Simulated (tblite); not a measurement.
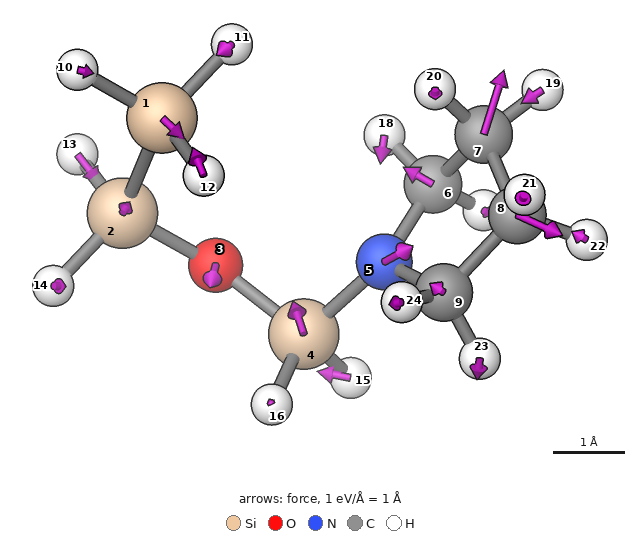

Starting geometry of C₄H₁₅NOSi₃ with the computed forces as purple arrows. The picture is a ball-and-stick view, seen at a tilt.

Theory: GFN2-xTB geometry optimisation, gas phase (tblite 0.8.0). 

Question: What follows when this structure is relaxed?

Answer: It isn't relaxed: the largest force vector, on a C atom, is 0.98 eV/Å. The final displacements have little in common with the starting forces (cosine between the two patterns 0.15). An H atom moves most after the best rigid fit: 0.92 Å. Largest moves by element: H 0.92 Å, C 0.36 Å, Si 0.35 Å, O 0.33 Å, N 0.18 Å. Near-neighbour distances that change, for instance: O–Si 1.658 → 1.618 Å, H–Si 1.500 → 1.469 Å, C–C 1.504 → 1.530 Å, C–N 1.464 → 1.449 Å. Among the angles between lasting bonds that change: Si–O–Si 137.7° → 150.5°, N–Si–H 107.6° → 116.8°, O–Si–H 110.6° → 102.2°. Among other motions, torsion angles change about O–Si by about 35°, Si–Si by about 35°, N–Si by about 20°. Over 144 geometry steps the energy falls by 0.295 eV.

Timing: the GFN2-xTB geometry optimisation behind this (24 atoms in its input) took 3.1 s (wall time) on one thread of Arm Neoverse N1, with a peak memory of 0.18 GiB. The host was shared with other jobs, which can slow a run.
